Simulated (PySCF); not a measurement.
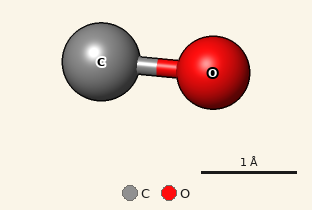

This is the input geometry for a relaxation of CO. The picture is a ball-and-stick view, seen at a tilt.

The start comes from GFN2-xTB. Its atoms were then displaced at random by about 0.03 Å.

Level of theory: PySCF 2.14.0, density-fitted response routines, PBE0-D3(BJ)/def2-SVP geometry optimisation, gas phase.

```xyz
2

C     0.6275   -0.0827    0.0071
O    -0.5778   -0.0050   -0.0294
```

Question: Where does the relaxation end?

Answer: The energy falls by 8.10 kcal/mol in 3 geometry steps. The largest moves after the best rigid fit, 0.040 Å, are those of C1 and O2. By element the largest moves are O 0.040 Å, C 0.040 Å. Some distances before and after: C1–O2 1.208 → 1.128 Å.

History of the run:

```
step  E − E(0), kcal/mol
   0                0.00
   1               -8.10
   2               -8.10
   3               -8.10
```

The structure at the end:

```xyz
2

C     0.5875   -0.0801    0.0059
O    -0.5378   -0.0076   -0.0281
```

Timing: the PBE0-D3(BJ)/def2-SVP geometry optimisation behind this (2 atoms in its input) needed 0.93 s of wall time on one thread of Arm Neoverse V1, with a peak memory of 0.21 GiB. The host was shared with other jobs, which can slow a run.
